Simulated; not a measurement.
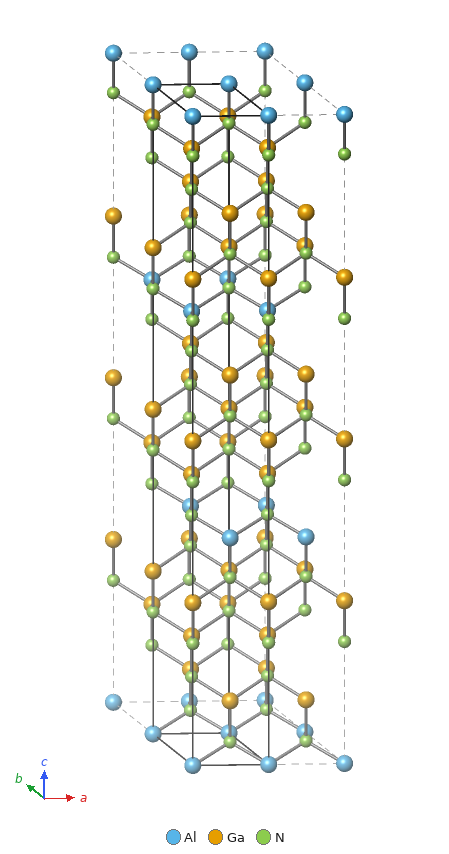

The structure above is drawn in ball-and-stick style and viewed from a general direction. The conventional unit cell (solid box) is repeated to 2×2×1 cells.

AlGa₃N₄, space group R3m (No. 160), a = 3.16 Å, b = 3.16 Å, c = 30.95 Å, α = 90.00°, β = 90.00°, γ = 120.00°.

Setup: unnamed code, difference of finished runs, DFT, PBE, plane waves, PAW; a kinetic-energy cutoff of 420 eV.

### Metal or not?

A semiconductor at this level, with a gap of 2.17 eV.

The model was built from a structure type filled with these elements by a generator (whether the compound takes this form wasn't checked). Earlier steps of the study may have refined or changed the cell and positions. The program was used for an electronic-structure calculation on it.
